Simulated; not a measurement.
# Barriers and T(E) in SiC/AlN/HfN

Aim: where the metal's Fermi level sits in the semiconductor's gap in SiC/AlN/HfN, and what the stack passes. The semiconductor is SiC zinc blende(111), undoped, with its far face capped by hydrogen, and the metal is HfN rock salt(111), with AlN wurtzite(0001) between them (whole bilayers). After relaxation the nearest pair at the metal is Hf–Al at 3.00 Å, at a slant. The common net has a side of 3.097 Å, which strains the semiconductor by +0.0 %, the layer between by -1.1 % and the metal by -3.3 %, against typed lattice constants near PBE's. The first steps treat the bulk crystals alone.

Program: an electronic-structure code. Level of theory: PBE DFT, plane waves, PAW files, in the first sound run; inputs show where later runs differ. Results are calculated unless marked as measured.

### Step 1. The starting structure

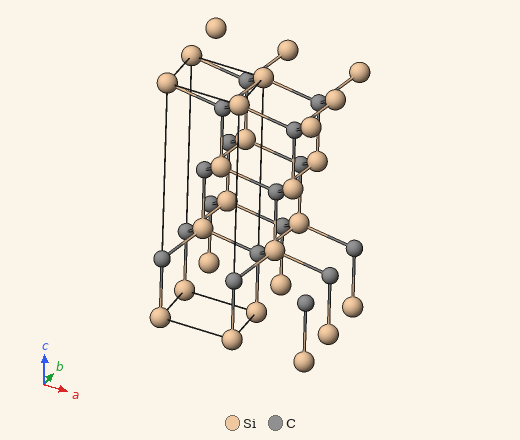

The cell as given, slightly off an axis (silicon light orange, carbon grey). 2×2×1 cells are drawn. Bonds to atoms that aren't drawn are left out. Some periodic images of atoms are drawn too.

### Step 2. The strained electrode, electrode SiC zinc blende(111)

The electrode is held to the junction's net and relaxed along the normal; its spacing is used for the ideal lead layers.

The input, input.yaml:

```yaml
crystal:
  lattice:
    - [3.097, 0.0, 0.0]
    - [-1.5485, 2.6820806755, 0.0]
    - [0.0, 0.0, 7.5866014998]
  atoms:
    - { symbol: Si, position: [0.0, 0.0, 0.0] }
    - { symbol: C, position: [0.0, 0.0, 0.25] }
    - { symbol: Si, position: [0.3333333333, 0.6666666667, 0.3333333333] }
    - { symbol: C, position: [0.3333333333, 0.6666666667, 0.5833333333] }
    - { symbol: Si, position: [0.6666666667, 0.3333333333, 0.6666666667] }
    - { symbol: C, position: [0.6666666667, 0.3333333333, 0.9166666667] }
kpoints:
  mp_grid: { grid: [12, 12, 4] }
scf:
  occupations: { method: fermi_dirac, width: 0.1 }
  max_iter: 150
hamiltonian:
  xc: pbe
relax:
  f_tol: 0.01
  max_steps: 40
  cell: { fix: [a, b, angles] }
```

Started as:

```sh
dft run input.yaml --threads 4 --pin off --max-ram 16384MiB --backend cpu --events-out ev --progress --plain --runs-dir out
```

Numbers of over 12 decimals in the logs are rounded to 6 here.

What it wrote:

```text
Engine: dft, aarch64-unknown-linux-gnu
Pseudopotentials: kind: paw
Pseudopotential: Si, paw, valence charge 4, recommended cutoff 420 eV (normal), Si.paw
Pseudopotential: C, paw, valence charge 4, recommended cutoff 420 eV (normal), C.paw
Functional definition: PBE
  parameter kappa = 0.804
  parameter beta = 0.066725
  exchange = pbe_x(kappa = kappa, mu = beta*pi^2/3)
  correlation = pbe_c(beta = beta)
Crystal: 6 atoms, lattice volume = 63.017 Å³
Basis set: ecut = 420 eV, 1225 PW (Γ), exchange–correlation on 48×48×108 points (8 copies of the dense FFT grid, shifted against one another)
Bands: 18, of which v1, the nominal top of the filled ones, is band 12 counted from 1 (11 counted from 0)
Symmetry: 18 space group operations
Space group: R3m (ITA 160), of the structure as read, at distance tolerance 4.0e-5 Å
k-points: 69 of 576 (time reversal used)
Non-local potential: Si, projectors of the file, l = 0: 2, l = 1: 2, l = 2: 2
Non-local potential: C, projectors of the file, l = 0: 2, l = 1: 2, l = 2: 1
PAW form: soft (Blöchl's): semilocal exchange-correlation on the pseudo side does not see the compensation charge
PAW one-centre angular grid: Si, 110 points (default); XC on 64 Gauss nodes
PAW one-centre angular grid: C, 110 points (default); XC on 64 Gauss nodes
Initial density: superposition of atomic densities (neutral atoms: chi_scale 0, normalization atom), corrected by the library's trained network
Initial wavefunctions: pseudopotential atomic-orbital guess
Functional: x = pbe(κ = 0.804, μ = 0.219515), c = pbe(β = 0.066725)
SCF iter   1: F=—  HF=-2661.480583 eV  |F-HF|=—  |Δ(HF+E_count)|=         —  Δρ=2.38e-3  dr2=3.80e-3  ethr=1.77e-3  ⟨swp⟩=5.7  Hψ=7146  notcnv=0
preconditioner: auto → none  [insulator: Δε(μ)=1.348 eV  Ē_g=11.854 eV  σ=0.100 eV  W_gap=1.00  n_scr=4 (ndim 8)  ℏωp=22.9 eV  f_vac=0.000  D(μ)=0.00/eV (n_scr^D=0)  ε∞_Penn≈4.7]
SCF iter   2: F=—  HF=-2661.480514 eV  |F-HF|=—  |Δ(HF+E_count)|=   6.86e-5  Δρ=5.54e-4  dr2=5.85e-5  ethr=1.58e-5  ⟨swp⟩=2.3  Hψ=2590  notcnv=0
SCF iter   3: F=—  HF=-2661.480679 eV  |F-HF|=—  |Δ(HF+E_count)|=   1.65e-4  Δρ=2.58e-4  dr2=1.20e-5  ethr=2.44e-7  ⟨swp⟩=2.8  Hψ=1980  notcnv=0
iter 4 did not close the SCF: its close was put off for the readings that it lacked (scf_convergence_deferred on its scf_iter line)
SCF iter   4: F=-2661.480725 eV  HF=-2661.480725 eV  |F-HF|=1.88e-7  |Δ(HF+E_count)|=   4.61e-5  Δρ=1.36e-5  dr2=5.17e-8  ethr=5.01e-8  ⟨swp⟩=2.0  Hψ=1946  notcnv=0
iter 5 did not close the SCF: its close was put off for the readings that it lacked (scf_convergence_deferred on its scf_iter line)
SCF iter   5: F=-2661.480725 eV  HF=-2661.480725 eV  |F-HF|=7.41e-10  |Δ(HF+E_count)|=   2.12e-7  Δρ=1.49e-6  dr2=9.24e-10  ethr=2.16e-10  ⟨swp⟩=2.0  Hψ=1968  notcnv=0
SCF iter   6: F=-2661.480725 eV  HF=-2661.480725 eV  |F-HF|=3.09e-11  |Δ(HF+E_count)|=  8.72e-10  Δρ=2.40e-7  dr2=2.16e-11  ethr=3.85e-12  ⟨swp⟩=1.4  Hψ=3467  notcnv=0
SCF 1 converged in 6 iterations: F = -2661.480725 eV  dr2 = 2.16e-11
  greatest PAW one-centre occupation: 0.643 electrons in one spin orbital (limit 2), on the C atom at site 5 (counted from 0), in its partial waves of l = 0
relax step   1: F+E_penalty+E_count = -2661.48072521 eV  Δ(F+E_penalty+E_count) = +0.000e0 eV  max|allowed force component| = 6.019e-4 eV/Å  Δτ_max = 0.0000 Å  P = -0.028 GPa  Ω = 63.017 Å³  fix = [a, b, alpha, beta, gamma]  reactions: a -0.015, b -0.015 GPa  (6 SCF iters, dr2 threshold 1.00e-7 eV, accepted)
Crystal: 6 atoms, lattice volume = 63.013 Å³
Initial density: handed on by an earlier stage of this run
Initial wavefunctions: those handed on with the density
iter 1 solved again at ethr=1.37e-9 eV; its pass at ethr=3.10e-3 eV (dr2=3.29e-7 eV) is discarded
SCF iter   1: F=—  HF=-2661.480711 eV  |F-HF|=—  |Δ(HF+E_count)|=         —  Δρ=2.20e-5  dr2=3.34e-7  ethr=1.37e-9  ⟨swp⟩=2.7  Hψ=6870  notcnv=0
preconditioner: auto → none  [insulator: Δε(μ)=1.373 eV  Ē_g=11.864 eV  σ=0.100 eV  W_gap=1.00  n_scr=4 (ndim 8)  ℏωp=22.9 eV  f_vac=0.000  D(μ)=0.00/eV (n_scr^D=0)  ε∞_Penn≈4.7]
SCF iter   2: F=—  HF=-2661.480735 eV  |F-HF|=—  |Δ(HF+E_count)|=   2.39e-5  Δρ=5.92e-6  dr2=1.72e-8  ethr=1.37e-9  ⟨swp⟩=2.0  Hψ=2070  notcnv=0
iter 3 did not close the SCF: its close was put off for the readings that it lacked (scf_convergence_deferred on its scf_iter line)
SCF iter   3: F=-2661.480735 eV  HF=-2661.480735 eV  |F-HF|=8.64e-11  |Δ(HF+E_count)|=   4.45e-9  Δρ=1.91e-6  dr2=1.30e-9  ethr=7.19e-11  ⟨swp⟩=2.1  Hψ=2054  notcnv=0
iter 4 did not close the SCF: its close was put off for the readings that it lacked (scf_convergence_deferred on its scf_iter line)
SCF iter   4: F=-2661.480735 eV  HF=-2661.480735 eV  |F-HF|=1.64e-11  |Δ(HF+E_count)|=  2.50e-11  Δρ=3.09e-7  dr2=2.37e-11  ethr=5.40e-12  ⟨swp⟩=2.0  Hψ=2072  notcnv=0
iter 5 did not close the SCF: its close was put off for the readings that it lacked (scf_convergence_deferred on its scf_iter line)
SCF iter   5: F=-2661.480735 eV  HF=-2661.480735 eV  |F-HF|=9.09e-13  |Δ(HF+E_count)|=  1.86e-11  Δρ=2.91e-8  dr2=3.26e-13  ethr=1.00e-12  ⟨swp⟩=1.0  Hψ=1242  notcnv=0
iter 6 did not close the SCF: its close was put off for the readings that it lacked (scf_convergence_deferred on its scf_iter line)
SCF iter   6: F=-2661.480735 eV  HF=-2661.480735 eV  |F-HF|=4.55e-13  |Δ(HF+E_count)|=  4.55e-13  Δρ=5.73e-9  dr2=1.10e-14  ethr=1.00e-12  ⟨swp⟩=1.0  Hψ=1242  notcnv=0
SCF iter   7: F=-2661.480735 eV  HF=-2661.480735 eV  |F-HF|=0.00e0  |Δ(HF+E_count)|=  1.36e-12  Δρ=1.24e-9  dr2=7.56e-16  ethr=1.00e-12  ⟨swp⟩=1.0  Hψ=2760  notcnv=0
SCF 2 converged in 7 iterations: F = -2661.480735 eV  dr2 = 7.56e-16
relax step   2: F+E_penalty+E_count = -2661.48073472 eV  Δ(F+E_penalty+E_count) = -9.504e-6 eV  max|allowed force component| = 1.022e-3 eV/Å  Δτ_max = 0.0000 Å  P = -0.011 GPa  Ω = 63.013 Å³  energy of the carried Pulay correction = +8.637e-6 eV  fix = [a, b, alpha, beta, gamma]  reactions: a -0.010, b -0.010 GPa  (7 SCF iters, dr2 threshold 7.10e-9 eV, accepted)
Initial wavefunctions: pseudopotential atomic-orbital guess (no wavefunctions were taken with the density)
iter 1 solved again at ethr=7.88e-8 eV; its pass at ethr=3.10e-3 eV (dr2=1.89e-5 eV) is discarded
SCF iter   1: F=—  HF=-2661.480711 eV  |F-HF|=—  |Δ(HF+E_count)|=         —  Δρ=4.10e-6  dr2=4.73e-9  ethr=7.88e-8  ⟨swp⟩=3.0  Hψ=10492  notcnv=0
eigensolver tolerance schedule: the retry pair's looser diagonalisation over-reported the residual by 3996.91 of it (diagonalisation noise at 0.11 of the residual, at the tolerance the schedule requests for it); recorded, not acted on — ethr = c·dr2/N_el stays at c = 1.0e-1
SCF iter   2: F=—  HF=-2661.480735 eV  |F-HF|=—  |Δ(HF+E_count)|=   2.40e-5  Δρ=2.24e-6  dr2=1.79e-9  ethr=1.97e-11  ⟨swp⟩=3.0  Hψ=2815  notcnv=0
SCF iter   3: F=—  HF=-2661.480735 eV  |F-HF|=—  |Δ(HF+E_count)|=  2.13e-10  Δρ=1.44e-6  dr2=6.54e-10  ethr=7.44e-12  ⟨swp⟩=1.0  Hψ=1242  notcnv=0
SCF iter   4: F=—  HF=-2661.480735 eV  |F-HF|=—  |Δ(HF+E_count)|=  4.27e-11  Δρ=9.20e-7  dr2=2.44e-10  ethr=2.73e-12  ⟨swp⟩=1.0  Hψ=1242  notcnv=0
SCF iter   5: F=—  HF=-2661.480735 eV  |F-HF|=—  |Δ(HF+E_count)|=  1.82e-12  Δρ=7.00e-7  dr2=1.37e-10  ethr=1.02e-12  ⟨swp⟩=1.0  Hψ=1242  notcnv=0
SCF iter   6: F=—  HF=-2661.480735 eV  |F-HF|=—  |Δ(HF+E_count)|=  9.09e-13  Δρ=5.39e-7  dr2=8.16e-11  ethr=1.00e-12  ⟨swp⟩=1.0  Hψ=1242  notcnv=0
iter 7 did not close the SCF: its close was put off for the readings that it lacked (scf_convergence_deferred on its scf_iter line)
SCF iter   7: F=-2661.480735 eV  HF=-2661.480735 eV  |F-HF|=1.82e-12  |Δ(HF+E_count)|=  9.09e-13  Δρ=2.86e-7  dr2=2.31e-11  ethr=1.00e-12  ⟨swp⟩=1.0  Hψ=1242  notcnv=0
iter 8 did not close the SCF: its close was put off for the readings that it lacked (scf_convergence_deferred on its scf_iter line)
SCF iter   8: F=-2661.480735 eV  HF=-2661.480735 eV  |F-HF|=4.55e-13  |Δ(HF+E_count)|=  9.09e-13  Δρ=1.04e-7  dr2=3.04e-12  ethr=1.00e-12  ⟨swp⟩=1.0  Hψ=1242  notcnv=0
iter 9 did not close the SCF: its close was put off for the readings that it lacked (scf_convergence_deferred on its scf_iter line)
SCF iter   9: F=-2661.480735 eV  HF=-2661.480735 eV  |F-HF|=4.55e-13  |Δ(HF+E_count)|=  9.09e-13  Δρ=3.64e-8  dr2=3.63e-13  ethr=1.00e-12  ⟨swp⟩=1.0  Hψ=1242  notcnv=0
iter 10 did not close the SCF: its close was put off for the readings that it lacked (scf_convergence_deferred on its scf_iter line)
SCF iter  10: F=-2661.480735 eV  HF=-2661.480735 eV  |F-HF|=1.36e-12  |Δ(HF+E_count)|=  4.55e-13  Δρ=3.81e-10  dr2=8.67e-17  ethr=1.00e-12  ⟨swp⟩=1.0  Hψ=1242  notcnv=0
SCF iter  11: F=-2661.480735 eV  HF=-2661.480735 eV  |F-HF|=9.09e-13  |Δ(HF+E_count)|=  9.09e-13  Δρ=4.02e-10  dr2=8.26e-17  ethr=1.00e-12  ⟨swp⟩=1.0  Hψ=2766  notcnv=0
SCF 3 converged in 11 iterations: F = -2661.480735 eV  dr2 = 8.26e-17
relax step   3: F+E_penalty+E_count = -2661.48073472 eV  Δ(F+E_penalty+E_count) = +2.274e-12 eV  max|allowed force component| = 1.022e-3 eV/Å  Δτ_max = 0.0000 Å  P = -0.012 GPa  Ω = 63.013 Å³  fix = [a, b, alpha, beta, gamma]  reactions: a -0.011, b -0.011 GPa  stress off target by 1.37e-2 GPa on what of the cell is left free  SCF on the basis re-selected at this cell (its energy is not comparable with the rows above)  (11 SCF iters)
basis re-selected at this cell: Δ(F+E_penalty+E_count) = +2.274e-12 eV, ΔP = -0.000 GPa vs the last step (what re-selecting the basis moved, of the pressure what is left beyond the Pulay correction that the steps carried, after the strain that the cell walked since its last selection, with what the two solves' SCF thresholds leave and, on support functions, any second-order correction that the steps lacked; it is no  [...]
SCF converged after 11 iterations
Free energy (F): -2661.480735 eV
Harris-Foulkes:  -2661.480735 eV  (|F-HF|=9.09e-13)
Internal energy: -2661.480680 eV  (E = F + TS)
E sigma→0 (E₀):  -2661.480708 eV
Entropy (-TS):   -0.000054 eV (-0.009 meV/atom)
Fermi energy:    10.071551 eV
--- Per-component energies (eV) ---
  E_band       = 82.509951
  E_kinetic    = 404.742827
  E_local      = -315.956988  (includes V_loc(G=0)·N_el)
  E_nonlocal   = 154.990211
  E_hartree    = 96.611039
  E_xc         = -315.708293
  E_vxc        = -327.066085  (∫ρ·V_xc dr)
  E_paw        = -1836.062422  (= ΣΔE_a)
  E_vpaw       = -27.422126  (= ΣTr[D̂ρ^β])
  E_aug_tail   = 0.000034  (compensation charges beyond the density's cutoff)
  E_ewald      = -850.097088
  E_smearing   = -0.000054  (= −TS)
  E_closure    = 0.000000  (closes the sum)
  Σ components = -2661.480735   (vs F -2661.480735, Δ=0.00e0)
--- Forces (eV/Å), atoms counted from 1 ---
  atom   1  Si    -0.00000000     0.00000000     0.00102225
  atom   2  C      0.00000000    -0.00000000    -0.00102214
  atom   3  Si    -0.00000000     0.00000000     0.00102225
  atom   4  C      0.00000000    -0.00000000    -0.00102214
  atom   5  Si    -0.00000000     0.00000000     0.00102225
  atom   6  C      0.00000000    -0.00000000    -0.00102214
  max |Σ_I F_I| component: 3.54e-7 eV/Å
--- Stress (GPa, compression-positive) ---
       -0.010601       0.000000      -0.000000
        0.000000      -0.010601      -0.000000
       -0.000000      -0.000000      -0.013740
  P = ⅓ Tr σ = -0.0116 GPa (-0.116 kbar)
--- Relaxed structure (2 steps of the walk, 2 accepted, 1 SCFs on fresh bases) ---
  F+E_penalty+E_count = -2661.48073472 eV   max|allowed force component| = 1.022e-3 eV/Å   (the final SCF, on the basis selected at the relaxed cell)
  cell:  # Å, volume = 63.0125 Å³
    - [3.097000, 0, 0]
    - [-1.548500, 2.682081, 0]
    - [0, 0, 7.586017]
  atoms:
    - { symbol: Si, position: [0, 0, -3.873759538431512e-6] }
    - { symbol: C, position: [0, 0, 0.250004] }
    - { symbol: Si, position: [0.333333, 0.666667, 0.333329] }
    - { symbol: C, position: [0.333333, 0.666667, 0.583337] }
    - { symbol: Si, position: [0.666667, 0.333333, 0.666663] }
    - { symbol: C, position: [0.666667, 0.333333, 0.916671] }
```

It took 6.9 s on 4 threads of Arm Neoverse V1, shared host; peak memory 0.42 GiB.

Little changed from the start: no atom moved by 0.005 Å and no cell edge by 0.1 %.

This step gave:

```
free energy  : -2661.4807 eV
Fermi energy : 10.07 eV
pressure     : -0.01165 GPa
```

(Continued in part 2 of 6.)

[Logs are printed without paths, hosts, clocks, repeated set-up lines and the standing remarks that a program may print on its own settings, such as how far it seeks lower states.]

[Hosts, paths, dates, database ids (printed as entryN), source tags and the programs' standing remarks are cut or masked in the printed files.]
